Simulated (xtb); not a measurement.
# Frequency calculation of C2H8NSi

- system: C2H8NSi, multiplicity 2, SMILES CC[SiH]N
- method: GFN2-xTB (xtb 6.7.1)

The geometry was optimised with GFN2-xTB.

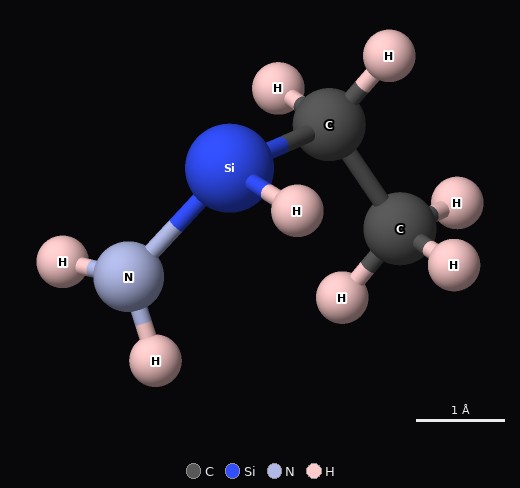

*The structure as given in the input (ball-and-stick view, seen at a tilt).*

Bond lengths as drawn: C–C 1.53 Å, C–H 1.09 Å, C–Si 1.91 Å, H–N 1.01 Å, H–Si 1.46 Å and N–Si 1.72 Å.

**Input (mol.xyz)**
```
12

C     -0.65571500     1.32708600    -0.05271200
C     -0.27171900     0.32861100     1.03697700
Si     1.02714000    -0.92831800     0.40973000
N      0.56752800    -1.88029400    -0.95336500
H     -1.09091900     0.81398100    -0.90901300
H     -1.38628600     2.04669300     0.31614200
H      0.21822100     1.87801400    -0.39577100
H     -1.17294800    -0.18217000     1.38252100
H      0.12379900     0.87339000     1.89532000
H      2.26677300    -0.25986100     0.01223800
H     -0.17279800    -2.55729600    -0.86974500
H      0.54693400    -1.45983400    -1.87234400
```

**File input.inp**
```
$hess
   step=0.01
$end
```

Run on 1 thread of Intel Xeon @ 2.50GHz (Skylake/Cascade Lake), 189 GiB of memory available, shared host.

Launch command:
```bash
xtb mol.xyz --hess --input input.inp -u 1 --parallel 1 > out.txt 2> xtb.err
```

**What the program printed**
```
* xtb version 6.7.1
   ID    Z sym.   atoms
    1    6 C      1, 2
    2   14 Si     3
    3    7 N      4
    4    1 H      5-12

           -------------------------------------------------
          |                Calculation Setup                |
           -------------------------------------------------

          program call               : xtb mol.xyz --hess --input input.inp -u 1 --parallel 1
          coordinate file            : mol.xyz
          omp threads                :                     1

           -------------------------------------------------
          |                 G F N 2 - x T B                 |
           -------------------------------------------------

      * Hamiltonian:
        H0-scaling (s, p, d)           1.850000    2.230000    2.230000
        zeta-weighting                 0.500000
      * Dispersion:
        s8                             2.700000
        a1                             0.520000
        a2                             5.000000
        s9                             5.000000
      * Repulsion:
        kExp                           1.500000    1.000000
        rExp                           1.000000
      * Coulomb:
        alpha                          2.000000
        third order                    shell-resolved
        anisotropic                    true
        a3                             3.000000
        a5                             4.000000
        cn-shift                       1.200000
        cn-exp                         4.000000
        max-rad                        5.000000

          ...................................................
          :                      SETUP                      :
          :.................................................:
          :  # basis functions                  30          :
          :  # atomic orbitals                  29          :
          :  # shells                           17          :
          :  # electrons                        25          :
          :  max. iterations                   250          :
          :  Hamiltonian                  GFN2-xTB          :
          :  restarted?                      false          :
          :  GBSA solvation                  false          :
          :  PC potential                    false          :
          :  electronic temp.          300.0000000     K    :
          :  accuracy                    1.0000000          :
          :  -> integral cutoff          0.2500000E+02      :
          :  -> integral neglect         0.1000000E-07      :
          :  -> SCF convergence          0.1000000E-05 Eh   :
          :  -> wf. convergence          0.1000000E-03 e    :
          :  Broyden damping             0.4000000          :
          :  net charge                          0          :
          :  unpaired electrons                  1          :
          ...................................................

 iter      E             dE          RMSdq      gap      omega  full diag
   1    -13.0972936 -0.130973E+02  0.346E+00    3.36       0.0  T
   2    -13.1219643 -0.246707E-01  0.223E+00    3.35       1.0  T
   3    -13.1236471 -0.168278E-02  0.113E+00    3.34       1.0  T
   4    -13.1238925 -0.245434E-03  0.510E-01    3.38       1.0  T
   5    -13.1240567 -0.164190E-03  0.209E-01    3.37       1.0  T
   6    -13.1240548  0.185840E-05  0.862E-02    3.36       1.0  T
   7    -13.1240693 -0.145150E-04  0.262E-02    3.35       1.1  T
   8    -13.1240694 -0.105492E-06  0.716E-03    3.35       4.0  T
   9    -13.1240695 -0.578706E-07  0.288E-03    3.35      10.0  T
  10    -13.1240695 -0.124410E-08  0.148E-03    3.35      19.5  T
  11    -13.1240695 -0.389899E-08  0.823E-04    3.35      35.1  T
  12    -13.1240695 -0.301203E-09  0.974E-05    3.35     296.5  T

   *** convergence criteria satisfied after 12 iterations ***

         #    Occupation            Energy/Eh            Energy/eV
      -------------------------------------------------------------
         1        2.0000           -0.6893095             -18.7571
       ...           ...                  ...                  ...
         7        2.0000           -0.4757608             -12.9461
         8        2.0000           -0.4516581             -12.2902
         9        2.0000           -0.4355712             -11.8525
        10        2.0000           -0.4279863             -11.6461
        11        2.0000           -0.3977031             -10.8221
        12        2.0000           -0.3698681             -10.0646
        13        1.0000           -0.2658152              -7.2332 (HOMO)
        14                         -0.1427924              -3.8856 (LUMO)
        15                         -0.1213693              -3.3026
        16                         -0.0833743              -2.2687
        17                         -0.0206361              -0.5615
        18                          0.0006790               0.0185
       ...                                ...                  ...
        29                          0.7386367              20.0993
      -------------------------------------------------------------
                  HL-Gap            0.1230228 Eh            3.3476 eV
             Fermi-level           -0.2610727 Eh           -7.1042 eV

 SCC (total)                   0 d,  0 h,  0 min,  0.012 sec
 SCC setup                      ...        0 min,  0.000 sec (  1.161%)
 Dispersion                     ...        0 min,  0.000 sec (  0.731%)
 classical contributions        ...        0 min,  0.000 sec (  0.243%)
 integral evaluation            ...        0 min,  0.001 sec ( 11.702%)
 iterations                     ...        0 min,  0.007 sec ( 57.428%)
 molecular gradient             ...        0 min,  0.003 sec ( 26.182%)
 printout                       ...        0 min,  0.000 sec (  2.250%)

         :::::::::::::::::::::::::::::::::::::::::::::::::::::
         ::                     SUMMARY                     ::
         :::::::::::::::::::::::::::::::::::::::::::::::::::::
         :: total energy             -12.951911338176 Eh    ::
         :: gradient norm              0.000047376940 Eh/a0 ::
         :: HOMO-LUMO gap              3.347621754132 eV    ::
         ::.................................................::
         :: SCC energy               -13.124060994805 Eh    ::
         :: -> isotropic ES            0.021358492670 Eh    ::
         :: -> anisotropic ES          0.003603787461 Eh    ::
         :: -> anisotropic XC          0.006926033158 Eh    ::
         :: -> dispersion             -0.006635299642 Eh    ::
         :: repulsion energy           0.172149656628 Eh    ::
         :: add. restraining           0.000000000000 Eh    ::
         :: total charge              -0.000000000000 e     ::
         :::::::::::::::::::::::::::::::::::::::::::::::::::::

           -------------------------------------------------
          |                Numerical Hessian                |
           -------------------------------------------------
step length          :   0.01000
SCC accuracy         :   0.30000
Hessian scale factor :   1.00000
frozen atoms in %    :   0.00000    0
RMS gradient         :   0.00005
estimated CPU  time      0.01 min

writing file <hessian>.

 projected vibrational frequencies (cm⁻¹)
eigval :       -0.00    -0.00    -0.00     0.00     0.00     0.00
eigval :       61.62   120.38   159.80   236.62   289.13   431.59
eigval :      505.08   633.20   674.55   734.25   809.56   893.89
eigval :      982.54  1015.48  1058.41  1244.81  1286.03  1416.22
eigval :     1490.22  1512.53  1517.61  1521.00  2239.49  2965.07
eigval :     2984.79  2999.02  3013.64  3023.26  3397.44  3501.00
           -------------------------------------------------
          |                Property Printout                |
           -------------------------------------------------

    * Orbital Energies and Occupations

         #    Occupation            Energy/Eh            Energy/eV
      -------------------------------------------------------------
         1        2.0000           -0.6893100             -18.7571
         2        2.0000           -0.5930540             -16.1378
         3        2.0000           -0.5679184             -15.4538
         4        2.0000           -0.5419154             -14.7463
         5        2.0000           -0.5033348             -13.6964
         6        2.0000           -0.4906220             -13.3505
         7        2.0000           -0.4757611             -12.9461
         8        2.0000           -0.4516584             -12.2902
         9        2.0000           -0.4355716             -11.8525
        10        2.0000           -0.4279865             -11.6461
        11        2.0000           -0.3977034             -10.8221
        12        2.0000           -0.3698681             -10.0646
        13        1.0000           -0.2658158              -7.2332 (HOMO)
        14                         -0.1427930              -3.8856 (LUMO)
        15                         -0.1213697              -3.3026
        16                         -0.0833748              -2.2687
        17                         -0.0206367              -0.5616
        18                          0.0006787               0.0185
        19                          0.1140861               3.1044
        20                          0.1596521               4.3444
        21                          0.1676470               4.5619
        22                          0.1839240               5.0048
        23                          0.1957858               5.3276
        24                          0.2353778               6.4050
       ...                                ...                  ...
        29                          0.7386361              20.0993
      -------------------------------------------------------------
                  HL-Gap            0.1230228 Eh            3.3476 eV
             Fermi-level           -0.2610732 Eh           -7.1042 eV

     #   Z          covCN         q      C6AA      α(0)
     1   6 C        3.766    -0.090    22.256     6.724
     2   6 C        3.696    -0.142    23.419     6.922
     3  14 Si       2.629     0.367   181.149    29.552
     4   7 N        2.541    -0.411    30.702     8.229
     5   1 H        0.925     0.015     2.814     2.623
     6   1 H        0.925     0.022     2.703     2.571
     7   1 H        0.925     0.016     2.787     2.611
     8   1 H        0.924     0.012     2.861     2.645
     9   1 H        0.924     0.008     2.930     2.677
    10   1 H        0.918    -0.081     4.957     3.482
    11   1 H        0.861     0.144     1.445     1.883
    12   1 H        0.860     0.140     1.467     1.898

 Mol. C6AA /au·bohr⁶  :       1683.247330
 Mol. C8AA /au·bohr⁸  :      54214.494288
 Mol. α(0) /au        :         71.816552

Wiberg/Mayer (AO) data.
largest (>0.10) Wiberg bond orders for each atom

 ---------------------------------------------------------------------------
     #   Z sym  total        # sym  WBO       # sym  WBO       # sym  WBO
 ---------------------------------------------------------------------------
     1   6 C    3.997 --     2 C    1.028     7 H    0.993     5 H    0.993
                             6 H    0.984
     2   6 C    3.973 --     1 C    1.028     9 H    0.990     8 H    0.986
                             3 Si   0.860
     3  14 Si   2.920 --     4 N    1.143    10 H    0.883     2 C    0.860
     4   7 N    3.175 --     3 Si   1.143    11 H    0.969    12 H    0.961
     5   1 H    1.000 --     1 C    0.993
     6   1 H    0.999 --     1 C    0.984
     7   1 H    1.000 --     1 C    0.993
     8   1 H    1.000 --     2 C    0.986
     9   1 H    1.000 --     2 C    0.990
    10   1 H    0.992 --     3 Si   0.883
    11   1 H    0.979 --     4 N    0.969
    12   1 H    0.980 --     4 N    0.961
 ---------------------------------------------------------------------------

Topologies differ in total number of bonds
Writing topology from bond orders to xtbtopo.mol

molecular dipole:
Molecule has no symmetry elements
It seems to be the C1 point group
                 x           y           z       tot (Debye)
 q only:        0.100      -0.365       0.053
   full:       -0.401       0.119      -0.268       1.263
molecular quadrupole (traceless):
                xx          xy          yy          xz          yz          zz
 q only:       -0.845       0.606       0.120       1.474      -1.142       0.726
  q+dip:       -0.904       4.244      -1.005       0.141       0.784       1.909
   full:       -1.184       3.729      -0.647       0.559       0.702       1.831

           -------------------------------------------------
          |               Frequency Printout                |
           -------------------------------------------------
 projected vibrational frequencies (cm⁻¹)
eigval :       -0.00    -0.00    -0.00     0.00     0.00     0.00
eigval :       61.62   120.38   159.80   236.62   289.13   431.59
eigval :      505.08   633.20   674.55   734.25   809.56   893.89
eigval :      982.54  1015.48  1058.41  1244.81  1286.03  1416.22
eigval :     1490.22  1512.53  1517.61  1521.00  2239.49  2965.07
eigval :     2984.79  2999.02  3013.64  3023.26  3397.44  3501.00
 reduced masses (amu)
   1: 11.12   2: 12.79   3: 13.80   4: 14.96   5: 16.98   6: 17.74   7:  9.25   8:  2.18
   9:  9.82  10:  3.77  11: 11.18  12:  4.20  13:  6.25  14:  2.22  15: 13.17  16:  3.39
  17:  3.97  18: 17.50  19:  2.78  20:  3.77  21:  9.62  22:  3.32  23:  4.41  24:  2.88
  25:  1.85  26:  1.65  27:  1.52  28:  2.31  29:  1.87  30:  1.91  31:  1.60  32:  1.85
  33:  1.90  34:  1.36  35:  1.70  36:  1.92
 IR intensities (km·mol⁻¹)
   1:  0.15   2:  0.50   3:  0.13   4:  0.65   5:  0.13   6:  0.09   7:  1.15   8: 16.78
   9:  2.15  10:  0.23  11:  5.40  12:216.77  13: 41.58  14: 30.27  15: 79.09  16: 34.07
  17: 85.17  18:164.39  19: 20.29  20:  8.56  21: 13.96  22:  3.42  23:  0.22  24:  0.24
  25:  0.31  26:  1.97  27:  3.07  28: 22.63  29:353.95  30: 42.35  31: 25.04  32: 71.86
  33: 66.12  34: 27.02  35: 11.58  36:  2.96
 Raman intensities (Ä⁴*amu⁻¹)
   1:  0.00   2:  0.00   3:  0.00   4:  0.00   5:  0.00   6:  0.00   7:  0.00   8:  0.00
   9:  0.00  10:  0.00  11:  0.00  12:  0.00  13:  0.00  14:  0.00  15:  0.00  16:  0.00
  17:  0.00  18:  0.00  19:  0.00  20:  0.00  21:  0.00  22:  0.00  23:  0.00  24:  0.00
  25:  0.00  26:  0.00  27:  0.00  28:  0.00  29:  0.00  30:  0.00  31:  0.00  32:  0.00
  33:  0.00  34:  0.00  35:  0.00  36:  0.00
 output can be read by thermo (or use thermo option).
 writing <g98.out> molden fake output.
 recommended (thermochemical) frequency scaling factor: 1.0
           -------------------------------------------------
          |             Thermodynamic Functions             |
           -------------------------------------------------

c1  symmetry found (for desy threshold:  0.10E+00) used in thermo

          ...................................................
          :                      SETUP                      :
          :.................................................:
          :  # frequencies                          30      :
          :  # imaginary freq.                       0      :
          :  linear?                             false      :
          :  only rotor calc.                    false      :
          :  symmetry                               c1      :
          :  rotational number                       1      :
          :  scaling factor                  1.0000000      :
          :  rotor cutoff                   50.0000000 cm⁻¹ :
          :  imag. cutoff                  -20.0000000 cm⁻¹ :
          :.................................................:

    mode    ω/cm⁻¹     T·S(HO)/kcal·mol⁻¹    T·S(FR)/kcal·mol⁻¹   T·S(vib)
   ------------------------------------------------------------------------
       1     61.62    -1.31322 ( 69.76%)    -0.99397 ( 30.24%)    -1.21668
       2    120.38    -0.92253 ( 97.11%)    -0.79591 (  2.89%)    -0.91888
       3    159.80    -0.76094 ( 99.05%)    -0.71210 (  0.95%)    -0.76048
       4    236.62    -0.54506 ( 99.80%)    -0.59589 (  0.20%)    -0.54516
       5    289.13    -0.44097 ( 99.91%)    -0.53654 (  0.09%)    -0.44105
   ------------------------------------------------------------------------

   temp. (K)  partition function   enthalpy   heat capacity  entropy
                                   cal/mol     cal/K/mol   cal/K/mol   J/K/mol
 298.15  VIB   48.1                 2651.358     17.134     16.253
         ROT  0.846E+05              888.752      2.981     25.527
         INT  0.407E+07             3540.111     20.115     41.780
         TR   0.618E+27             1481.254      4.968     38.810
         TOT                        5021.3645    25.0829    80.5900   337.1887

       T/K    H(0)-H(T)+PV         H(T)/Eh          T*S/Eh         G(T)/Eh
   ------------------------------------------------------------------------
    298.15    0.800205E-02    0.105321E+00    0.382909E-01    0.670304E-01
   ------------------------------------------------------------------------

         :::::::::::::::::::::::::::::::::::::::::::::::::::::
         ::                  THERMODYNAMIC                  ::
         :::::::::::::::::::::::::::::::::::::::::::::::::::::
         :: total free energy         -12.884880949641 Eh   ::
         ::.................................................::
         :: total energy              -12.951911338186 Eh   ::
         :: zero point energy           0.097319258593 Eh   ::
         :: G(RRHO) w/o ZPVE           -0.030288870049 Eh   ::
         :: G(RRHO) contrib.            0.067030388545 Eh   ::
         :::::::::::::::::::::::::::::::::::::::::::::::::::::

           -------------------------------------------------
          | TOTAL ENERGY              -12.951911338186 Eh   |
          | TOTAL ENTHALPY            -12.846590025979 Eh   |
          | TOTAL FREE ENERGY         -12.884880949641 Eh   |
          | GRADIENT NORM               0.000047386830 Eh/α |
          | HOMO-LUMO GAP               3.347619593221 eV   |
           -------------------------------------------------

------------------------------------------------------------------------
------------------------------------------------------------------------
 total:
 *  cpu-time:     0 d,  0 h,  0 min,  0.753 sec
 * ratio c/w:     0.990 speedup
 SCF:
 *  cpu-time:     0 d,  0 h,  0 min,  0.012 sec
 * ratio c/w:     0.980 speedup
 analytical hessian:
 *  cpu-time:     0 d,  0 h,  0 min,  0.720 sec
 * ratio c/w:     0.991 speedup
```

**Standard error**
```
normal termination of xtb
```

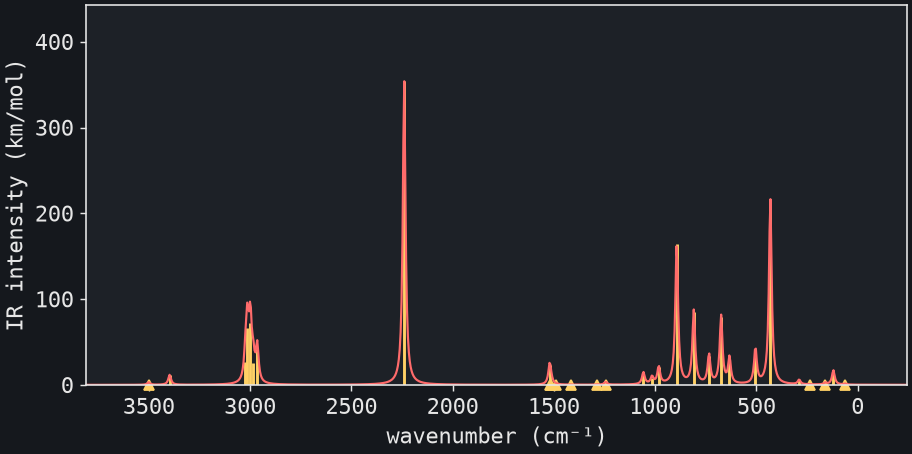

*Harmonic infrared spectrum, unscaled: sticks (degenerate modes added up, dark ones marked on the axis) with a Lorentzian envelope of 16 cm⁻¹ full width, scaled to the tallest stick.*

30 modes from 62 to 3501 cm⁻¹, none imaginary. The strongest line is at 2239 cm⁻¹ (354 km/mol).

**Summary**

- outcome: converged
- electrons treated: 25
- total energy: −12.951911 hartree
- dispersion energy: −0.006635 hartree
- basis functions: 30
- zero-point energy: 0.097319 hartree
- dipole moment: 1.26 D
- wavenumbers, lowest and highest: 62 and 3501 cm⁻¹
- wall time: 0.8 s
- peak memory: 0.071 GiB

**Remarks**

Settings chosen away from the usual ones: method = gfn2-xtb; task = frequencies; x = {"hess_step": 0.01}; geo = {"prev": "A"}. The record of the run, not the program, notes: no spin polarisation: high-spin states lie too high.
